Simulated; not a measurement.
# Cl: one candidate of a structure search, part 2 of 2

The task: take a trial cell of Cl to zero force and stress.

DFT PBE, scalar-relativistic, plane waves, PAW. The steps go on from the part before.

## 4. Relaxation on the finer mesh

The end of the coarse run is made exact in the group found at a tolerance of 0.06 Å and reduced to its primitive cell.

input.yaml

```yaml
crystal:
  lattice:
    - [2.8457502012, 0.0, 0.0]
    - [0.0, 2.8457502012, 0.0]
    - [0.0, 0.0, 2.8457502012]
  atoms:
    - { symbol: Cl, position: [0.5, 0.5, 0.5] }
basis:
  ecutwfc: 420
kpoints:
  mp_grid: { grid: [20, 20, 20] }
hamiltonian:
  xc: pbe
scf:
  occupations: { method: gaussian, width: 0.1 }
output:
  forces: true
  stress: true
  eigenvalues: true
  write_density: true
  write_potential: true
  elf: true
  volumetric_format: npy
relax:
  adjacent_minimum: "off"
  f_tol: 0.01
  max_steps: 80
  cell: { stress_tol: 0.05 }
```

Started as:

```sh
dft run input.yaml --threads 1 --pin off --max-ram 2560MiB --backend cpu --events-out ev --progress --plain --runs-dir out
```

Output:

```text
Warning: RAYON_NUM_THREADS=1 ignored (pool sized by the plan → 1); use --threads N
Engine: dft, x86_64-unknown-linux-gnu
Pseudopotentials: kind: paw
Pseudopotential: Cl, paw, valence charge 7, recommended cutoff 420 eV (normal), Cl.paw
Functional definition: PBE
  parameter kappa = 0.804
  parameter beta = 0.06672455060314922
  exchange = pbe_x(kappa = kappa, mu = beta*pi^2/3)
  correlation = pbe_c(beta = beta)
Crystal: 1 atoms, lattice volume = 23.046 Å³
Basis set: ecut = 420 eV, 461 PW (Γ), exchange–correlation on 40×40×40 points (8 copies of the dense FFT grid, shifted against one another)
Bands: 8, of which v1, the nominal top of the filled ones, is band 4 counted from 1 (3 counted from 0)
Symmetry: 48 space group operations
Space group: Pm-3m (ITA 221), of the structure as read, at distance tolerance 2.8e-5 Å
k-points: 286 of 8000
Non-local potential: Cl, projectors of the file, l = 0: 2, l = 1: 2, l = 2: 2
PAW form: soft (Blöchl's): semilocal exchange-correlation on the pseudo side does not see the compensation charge
PAW one-centre angular grid: Cl, 110 points (default); XC on 64 Gauss nodes
Initial density: superposition of atomic densities (neutral atoms: chi_scale 0, normalization atom), corrected by the library's trained network
Initial wavefunctions: pseudopotential atomic-orbital guess
Functional: x = pbe(κ = 0.804, μ = 0.2195149727645171), c = pbe(β = 0.06672455060314922)
SCF iter   1: F=—  HF=-1078.844667 eV  |F-HF|=—  |Δ(HF+E_count)|=         —  Δρ=6.63e-4  dr2=3.00e-5  ethr=1.77e-3  ⟨swp⟩=7.6  Hψ=19078  notcnv=0
preconditioner: auto → LDOS  [metal: Δε(μ)=0.009 eV  Ē_g=16.973 eV  σ=0.100 eV  W_gap=0.05  n_scr=6 (ndim 8)  ℏωp=20.5 eV  f_vac=0.021  D(μ)=1.48/eV (n_scr^D=18)  β→1.0]
SCF iter   2: F=—  HF=-1078.844821 eV  |F-HF|=—  |Δ(HF+E_count)|=   1.54e-4  Δρ=1.71e-4  dr2=8.88e-6  ethr=4.29e-7  ⟨swp⟩=2.4  Hψ=5832  notcnv=0
SCF iter   3: F=—  HF=-1078.844819 eV  |F-HF|=—  |Δ(HF+E_count)|=   1.98e-6  Δρ=4.78e-5  dr2=2.84e-7  ethr=1.27e-7  ⟨swp⟩=2.1  Hψ=3078  notcnv=0
iter 4 did not close the SCF: its close was put off for the readings that it lacked (scf_convergence_deferred on its scf_iter line)
SCF iter   4: F=-1078.844820 eV  HF=-1078.844820 eV  |F-HF|=9.73e-10  |Δ(HF+E_count)|=   4.33e-7  Δρ=6.39e-6  dr2=1.04e-8  ethr=4.06e-9  ⟨swp⟩=2.8  Hψ=3276  notcnv=0
iter 5 did not close the SCF: its close was put off for the readings that it lacked (scf_convergence_deferred on its scf_iter line)
SCF iter   5: F=-1078.844820 eV  HF=-1078.844820 eV  |F-HF|=1.52e-10  |Δ(HF+E_count)|=   3.51e-9  Δρ=4.08e-7  dr2=1.28e-11  ethr=1.49e-10  ⟨swp⟩=2.3  Hψ=3113  notcnv=0
SCF iter   6: F=-1078.844820 eV  HF=-1078.844820 eV  |F-HF|=6.82e-13  |Δ(HF+E_count)|=  1.85e-10  Δρ=3.11e-8  dr2=1.01e-13  ethr=1.00e-12  ⟨swp⟩=4.2  Hψ=9456  notcnv=0
SCF 1 converged in 6 iterations: F = -1078.844820 eV  dr2 = 1.01e-13
relax step   1: F+E_penalty+E_count = -1078.84481969 eV  Δ(F+E_penalty+E_count) = +0.000e0 eV  max|allowed force component| = 0.000e0 eV/Å  Δτ_max = 0.0000 Å  P = +0.584 GPa  Ω = 23.046 Å³  (6 SCF iters, accepted)
Crystal: 1 atoms, lattice volume = 23.369 Å³
Initial density: handed on by an earlier stage of this run
Initial wavefunctions: those handed on with the density
iter 1 solved again at ethr=3.08e-7 eV; its pass at ethr=3.10e-3 eV (dr2=2.16e-5 eV) is discarded
SCF iter   1: F=—  HF=-1078.845515 eV  |F-HF|=—  |Δ(HF+E_count)|=         —  Δρ=2.33e-4  dr2=1.80e-5  ethr=3.08e-7  ⟨swp⟩=2.1  Hψ=20564  notcnv=0
preconditioner: auto → LDOS  [metal: Δε(μ)=0.009 eV  Ē_g=16.915 eV  σ=0.100 eV  W_gap=0.05  n_scr=6 (ndim 8)  ℏωp=20.3 eV  f_vac=0.021  D(μ)=1.51/eV (n_scr^D=18)  β→1.0]
SCF iter   2: F=—  HF=-1078.845482 eV  |F-HF|=—  |Δ(HF+E_count)|=   3.36e-5  Δρ=6.33e-5  dr2=5.95e-7  ethr=2.57e-7  ⟨swp⟩=2.3  Hψ=3240  notcnv=0
SCF iter   3: F=-1078.845483 eV  HF=-1078.845483 eV  |F-HF|=1.43e-8  |Δ(HF+E_count)|=   8.55e-7  Δρ=1.15e-5  dr2=3.86e-8  ethr=1.43e-9  ⟨swp⟩=8.9  Hψ=15773  notcnv=0
SCF 2 converged in 3 iterations: F = -1078.845483 eV  dr2 = 3.86e-8
relax step   2: F+E_penalty+E_count = -1078.84548262 eV  Δ(F+E_penalty+E_count) = -6.629e-4 eV  max|allowed force component| = 0.000e0 eV/Å  Δτ_max = 0.0000 Å  P = +0.085 GPa  Ω = 23.369 Å³  energy of the carried Pulay correction = -3.127e-6 eV  (3 SCF iters, dr2 threshold 1.00e-7 eV, accepted)
Crystal: 1 atoms, lattice volume = 23.425 Å³
iter 1 solved again at ethr=1.29e-8 eV; its pass at ethr=3.10e-3 eV (dr2=9.00e-7 eV) is discarded
SCF iter   1: F=—  HF=-1078.845526 eV  |F-HF|=—  |Δ(HF+E_count)|=         —  Δρ=4.84e-5  dr2=7.83e-7  ethr=1.29e-8  ⟨swp⟩=2.1  Hψ=20024  notcnv=0
preconditioner: auto → LDOS  [metal: Δε(μ)=0.009 eV  Ē_g=16.906 eV  σ=0.100 eV  W_gap=0.05  n_scr=6 (ndim 8)  ℏωp=20.3 eV  f_vac=0.021  D(μ)=1.52/eV (n_scr^D=18)  β→1.0]
SCF iter   2: F=—  HF=-1078.845497 eV  |F-HF|=—  |Δ(HF+E_count)|=   2.92e-5  Δρ=1.40e-5  dr2=2.74e-8  ethr=1.12e-8  ⟨swp⟩=2.3  Hψ=3243  notcnv=0
SCF iter   3: F=-1078.845497 eV  HF=-1078.845497 eV  |F-HF|=7.79e-10  |Δ(HF+E_count)|=   4.26e-8  Δρ=2.63e-6  dr2=2.00e-9  ethr=2.58e-10  ⟨swp⟩=7.3  Hψ=13691  notcnv=0
SCF 3 converged in 3 iterations: F = -1078.845497 eV  dr2 = 2.00e-9
relax step   3: F+E_penalty+E_count = -1078.84549731 eV  Δ(F+E_penalty+E_count) = -1.469e-5 eV  max|allowed force component| = 0.000e0 eV/Å  Δτ_max = 0.0000 Å  P = +0.003 GPa  Ω = 23.425 Å³  energy of the carried Pulay correction = -3.665e-6 eV  (3 SCF iters, dr2 threshold 1.81e-8 eV, accepted)
Initial wavefunctions: pseudopotential atomic-orbital guess (no wavefunctions were taken with the density)
iter 1 solved again at ethr=7.62e-8 eV; its pass at ethr=3.10e-3 eV (dr2=5.33e-6 eV) is discarded
SCF iter   1: F=—  HF=-1078.845529 eV  |F-HF|=—  |Δ(HF+E_count)|=         —  Δρ=1.41e-5  dr2=2.45e-9  ethr=7.62e-8  ⟨swp⟩=3.0  Hψ=25708  notcnv=0
SCF iter   2: F=—  HF=-1078.845502 eV  |F-HF|=—  |Δ(HF+E_count)|=   2.73e-5  Δρ=2.85e-6  dr2=6.79e-10  ethr=3.50e-11  ⟨swp⟩=2.4  Hψ=3557  notcnv=0
SCF iter   3: F=—  HF=-1078.845502 eV  |F-HF|=—  |Δ(HF+E_count)|=   2.69e-9  Δρ=6.11e-7  dr2=4.11e-11  ethr=9.69e-12  ⟨swp⟩=2.0  Hψ=3291  notcnv=0
SCF iter   4: F=-1078.845502 eV  HF=-1078.845502 eV  |F-HF|=4.55e-13  |Δ(HF+E_count)|=  1.16e-10  Δρ=4.46e-8  dr2=4.74e-13  ethr=1.00e-12  ⟨swp⟩=5.5  Hψ=8984  notcnv=0
SCF 4 converged in 4 iterations: F = -1078.845502 eV  dr2 = 4.74e-13
relax step   4: F+E_penalty+E_count = -1078.84550156 eV  Δ(F+E_penalty+E_count) = -4.250e-6 eV  max|allowed force component| = 0.000e0 eV/Å  Δτ_max = 0.0000 Å  P = +0.003 GPa  Ω = 23.425 Å³  stress off target by 3.09e-3 GPa  SCF on the basis re-selected at this cell (its energy is not comparable with the rows above)  (4 SCF iters)
basis re-selected at this cell: Δ(F+E_penalty+E_count) = -4.250e-6 eV, ΔP = +0.000 GPa vs the last step (what re-selecting the basis moved, of the pressure what is left beyond the Pulay correction that the steps carried, after the strain that the cell walked since its last selection, with what the two solves' SCF thresholds leave and, on support functions, any second-order correction that the steps lacked; it is no measure of the basis error at this ecutwfc). This SCF's stress stands 3.09e-3 GPa from its target on what of the cell is left free (relax.cell.stress_tol is 5.00e-2 GPa) and its largest allowed force component is 0.00e0 eV/Å (relax.f_tol is 1.00e-2 eV/Å): within both
SCF converged after 4 iterations
Free energy (F): -1078.845502 eV
Harris-Foulkes:  -1078.845502 eV  (|F-HF|=4.55e-13)
Internal energy: -1078.837908 eV  (E = F + TS)
E sigma→0 (E₀):  -1078.841705 eV
Entropy (-TS):   -0.007594 eV (-7.594 meV/atom)
Fermi energy:    2.650766 eV
--- Per-component energies (eV) ---
  E_band       = -21.642172
  E_kinetic    = 158.230189
  E_local      = -211.026046  (includes V_loc(G=0)·N_el)
  E_nonlocal   = 28.691898
  E_hartree    = 59.223442
  E_xc         = -105.489434
  E_vxc        = -119.837052  (∫ρ·V_xc dr)
  E_paw        = -658.631123  (= ΣΔE_a)
  E_vpaw       = 3.851852  (= ΣTr[D̂ρ^β])
  E_aug_tail   = 0.000095  (compensation charges beyond the density's cutoff)
  E_ewald      = -349.836928
  E_smearing   = -0.007594  (= −TS)
  E_closure    = 0.000000  (closes the sum)
  Σ components = -1078.845502   (vs F -1078.845502, Δ=0.00e0)
--- Forces (eV/Å), atoms counted from 1 ---
  atom   1  Cl    -0.00000000    -0.00000000     0.00000000
  max |Σ_I F_I| component: 7.36e-30 eV/Å
--- Stress (GPa, compression-positive) ---
        0.003086      -0.000000       0.000000
       -0.000000       0.003086       0.000000
        0.000000       0.000000       0.003086
  P = ⅓ Tr σ = 0.0031 GPa (0.031 kbar)
--- Band table (eV; the first three rows and the last of 286) ---
  k-point 0: bands = ["-13.0769", "2.5289", "2.5289", "2.5289", "10.8677", "12.6993", "12.6993", "22.1196"]
  k-point 1: bands = ["-13.0546", "2.3537", "2.5423", "2.5423", "10.9718", "12.7269", "12.8606", "21.9021"]
  k-point 2: bands = ["-12.9891", "1.8804", "2.5812", "2.5812", "11.2239", "12.8084", "13.3445", "21.3512"]
  k-point 285: bands = ["-10.0054", "-0.2877", "-0.2877", "-0.2877", "11.5569", "11.5569", "11.5569", "17.0070"]
--- Relaxed structure (3 steps of the walk, 3 accepted, 1 SCFs on fresh bases) ---
  F+E_penalty+E_count = -1078.84550156 eV   max|allowed force component| = 0.000e0 eV/Å   (the final SCF, on the basis selected at the relaxed cell)
  cell:  # Å, volume = 23.4246 Å³
    - [2.8612585656050484, 0.0, 1.925929944387236e-34]
    - [0.0, 2.8612585656050484, 0.0]
    - [1.925929944387236e-34, 0.0, 2.8612585656050484]
  atoms:
    - { symbol: Cl, position: [0.49999999999999994, 0.49999999999999994, 0.49999999999999994] }
```

Run time: 11 s. Hardware: 1 thread of Intel Xeon at 2.70GHz, shared host; peak memory 0.38 GiB.

Step by step:

| step | energy from step 1 (eV/cell) | largest force component (eV/Å) | pressure (GPa) | volume (Å³) |
| --- | --- | --- | --- | --- |
| 1 | 0.0000 | 0.0000 | 0.58 | 23.05 |
| 2 | -0.0007 | 0.0000 | 0.09 | 23.37 |
| 3 | -0.0007 | 0.0000 | 0.00 | 23.42 |
| 4 | -0.0007 | 0.0000 | 0.00 | 23.42 |

Step 1 is the start. Step 4 repeats the geometry before it on a plane-wave basis chosen anew for that cell, so its energy need not be comparable with the rows above.

|  | before | after | change |
| --- | --- | --- | --- |
| a (Å) | 2.846 | 2.861 | +0.5 % |
| b (Å) | 2.846 | 2.861 | +0.5 % |
| c (Å) | 2.846 | 2.861 | +0.5 % |
| volume (Å³/atom) | 23.05 | 23.42 | +1.6 % |
| shortest distance (Å) | 2.846 | 2.861 | +0.5 % |
| space group (0.01 Å) | Pm-3m | Pm-3m | same |

The run keeps the 48 symmetry operations of the start, so it could not have lowered the symmetry.

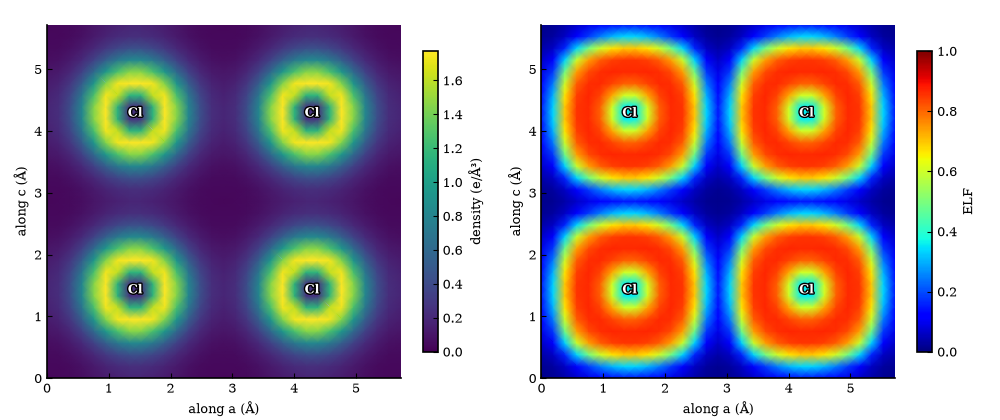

Density (left) and ELF (right) in a lattice plane of the grid's cell (edges 2.86 and 2.86 Å, at 0.500 of the third edge), which holds Cl. Only atoms in the plane are labelled. Both are smooth fields of the valence electrons: close to the nuclei they are not physical.

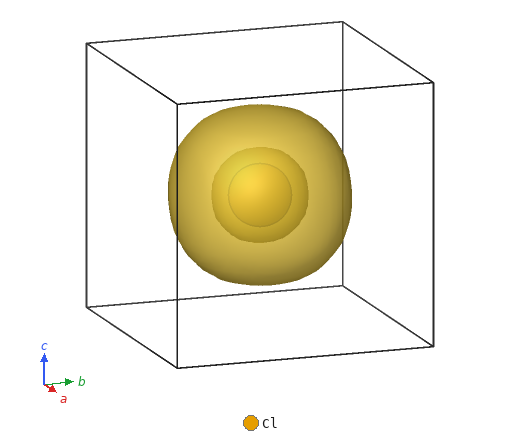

Surface of ELF = 0.81, drawn in one cell.

Outside the cores ELF peaks at 0.87 in the shell around Cl, 0.7 Å from Cl.

## 5. Variant: occupations.method tetrahedron, width left out

input.yaml

```yaml
crystal:
  lattice:
    - [2.8612585656, 0.0, 0.0]
    - [0.0, 2.8612585656, 0.0]
    - [0.0, 0.0, 2.8612585656]
  atoms:
    - { symbol: Cl, position: [0.5, 0.5, 0.5] }
basis:
  ecutwfc: 420
kpoints:
  mp_grid: { grid: [20, 20, 20] }
hamiltonian:
  xc: pbe
scf:
  occupations: { method: tetrahedron }
output:
  forces: true
  eigenvalues: true
  stress: true
```

Started as:

```sh
dft run input.yaml --threads 1 --pin off --max-ram 2560MiB --backend cpu --events-out ev --progress --plain --runs-dir out
```

Output:

```text
Warning: output.forces, output.stress, relax.cell or npt_langevin: where a Kohn–Sham band that disperses or a degenerate level is filled in part under the method tetrahedron, the forces or the stress that this run publishes need not agree with its energy (scf.occupations.method in the input reference, under Limitations); prefer a smearing scheme for the forces or the stress
Warning: RAYON_NUM_THREADS=1 ignored (pool sized by the plan → 1); use --threads N
[... 8 set-up lines as earlier in the session ...]
Crystal: 1 atoms, lattice volume = 23.425 Å³
Basis set: ecut = 420 eV, 461 PW (Γ), exchange–correlation on 40×40×40 points (8 copies of the dense FFT grid, shifted against one another)
Bands: 8, of which v1, the nominal top of the filled ones, is band 4 counted from 1 (3 counted from 0)
[... 1 set-up line as earlier in the session ...]
Space group: Pm-3m (ITA 221), of the structure as read, at distance tolerance 2.9e-5 Å
k-points: 286 of 8000
[... 6 set-up lines as earlier in the session ...]
SCF iter   1: F=—  HF=-1078.842137 eV  |F-HF|=—  |Δ(HF+E_count)|=         —  Δρ=6.59e-4  dr2=3.57e-5  ethr=1.77e-3  ⟨swp⟩=8.4  Hψ=20879  notcnv=0
preconditioner: auto → none  [metal: no gap  n_scr=6 (ndim 8)  ℏωp=20.3 eV  f_vac=0.021  sad-step TF]
SCF iter   2: F=—  HF=-1078.842244 eV  |F-HF|=—  |Δ(HF+E_count)|=   1.07e-4  Δρ=4.19e-4  dr2=2.30e-5  ethr=5.10e-7  ⟨swp⟩=3.0  Hψ=7509  notcnv=0  defer=68
SCF iter   3: F=—  HF=-1078.842290 eV  |F-HF|=—  |Δ(HF+E_count)|=   4.59e-5  Δρ=1.46e-4  dr2=4.63e-6  ethr=3.29e-7  ⟨swp⟩=2.1  Hψ=4469  notcnv=0  defer=68
SCF iter   4: F=—  HF=-1078.842288 eV  |F-HF|=—  |Δ(HF+E_count)|=   1.66e-6  Δρ=3.56e-5  dr2=1.93e-7  ethr=6.61e-8  ⟨swp⟩=2.7  Hψ=4291  notcnv=0  defer=68
SCF iter   5: F=-1078.842288 eV  HF=-1078.842288 eV  |F-HF|=1.23e-8  |Δ(HF+E_count)|=   2.37e-7  Δρ=9.54e-6  dr2=2.65e-8  ethr=1.43e-9  ⟨swp⟩=4.2  Hψ=7130  notcnv=0
SCF 1 converged in 5 iterations: F = -1078.842288 eV  dr2 = 2.65e-8
SCF converged after 5 iterations
Stability not checked: this state was not tested for a lower state beside it, because cold or Methfessel-Paxton smearing, or corrected tetrahedra, fill the levels in a way that the test cannot read (fill_not_monotonic; see scf.lower_state_search)
Free energy (F): -1078.842288 eV
Harris-Foulkes:  -1078.842288 eV  (|F-HF|=1.23e-8)
Internal energy: -1078.842276 eV  (E = F + TS)
E sigma→0 (E₀):  -1078.842288 eV
Entropy (-TS):   -0.000013 eV (-0.013 meV/atom)
Fermi energy:    2.642976 eV
--- Per-component energies (eV) ---
  E_band       = -21.652125
  E_kinetic    = 158.216360
  E_local      = -211.010072  (includes V_loc(G=0)·N_el)
  E_nonlocal   = 28.690353
  E_hartree    = 59.214985
  E_xc         = -105.486934
  E_vxc        = -119.833914  (∫ρ·V_xc dr)
  E_paw        = -658.630135  (= ΣΔE_a)
  E_vpaw       = 3.852879  (= ΣTr[D̂ρ^β])
  E_aug_tail   = 0.000095  (compensation charges beyond the density's cutoff)
  E_ewald      = -349.836928
  E_smearing   = -0.000013  (= −TS)
  E_closure    = -0.000000  (closes the sum)
  Σ components = -1078.842288   (vs F -1078.842288, Δ=0.00e0)
--- Forces (eV/Å), atoms counted from 1 ---
  atom   1  Cl     0.00000000     0.00000000     0.00000000
  max |Σ_I F_I| component: 3.81e-30 eV/Å
--- Stress (GPa, compression-positive) ---
       -0.054407       0.000000       0.000000
        0.000000      -0.054407       0.000000
        0.000000       0.000000      -0.054407
  P = ⅓ Tr σ = -0.0544 GPa (-0.544 kbar)
--- Band table (eV; the first three rows and the last of 286) ---
  k-point 0: bands = ["-13.0777", "2.5281", "2.5281", "2.5281", "10.8674", "12.6989", "12.6989", "22.1189"]
  k-point 1: bands = ["-13.0555", "2.3528", "2.5414", "2.5414", "10.9715", "12.7265", "12.8602", "21.9013"]
  k-point 2: bands = ["-12.9900", "1.8796", "2.5803", "2.5803", "11.2235", "12.8080", "13.3440", "21.3505"]
  k-point 285: bands = ["-10.0064", "-0.2885", "-0.2885", "-0.2885", "11.5565", "11.5565", "11.5565", "17.0070"]
```

It took 2.5 s on 1 thread of Intel Xeon at 2.70GHz, shared host; peak memory 0.34 GiB.

| run | ending | energy change | pressure (GPa) | gap (eV) | force (eV/Å) | cycles | time |
| --- | --- | --- | --- | --- | --- | --- | --- |
| step 4 | converged | 0 | 0.0 | 0.00 | 0.00 | - | 11 s |
| variant | converged | -0.6 meV/atom (σ→0) | -0.1 | 0.00 | 0.00 | 5 | 2.5 s |

Changing the smearing moves the energy by -0.6 meV/atom (σ→0 values).

## 6. What came out

This closing draws on all 2 parts. Changes of volume or cell count from the first structure of part 1.

| quantity | value |
| --- | --- |
| symmetry at the end (tolerance 0.05 Å) | space group Pm-3m (No. 221) |
| conventional cell | a = 2.861 Å, b = 2.861 Å, c = 2.861 Å, α = 90.00°, β = 90.00°, γ = 90.00° |
| volume | 23.42 Å³/atom |
| energy over the standard state (uncorrected; H, N, O, F and Cl as molecules) | +0.60 eV/atom |
| gap on the mesh | none (metal) |

**Reading.** The symmetry goes from space group Cmmm (No. 65) to space group Pm-3m (No. 221), and the volume per atom shrinks by 16.9 % from the first guess. It lies above the element's standard state, so it is metastable at best. No finished test with a distortion of lower symmetry is shown, so the end may be a saddle point. The final runs have no spin polarisation, so a magnetic state may lie lower.
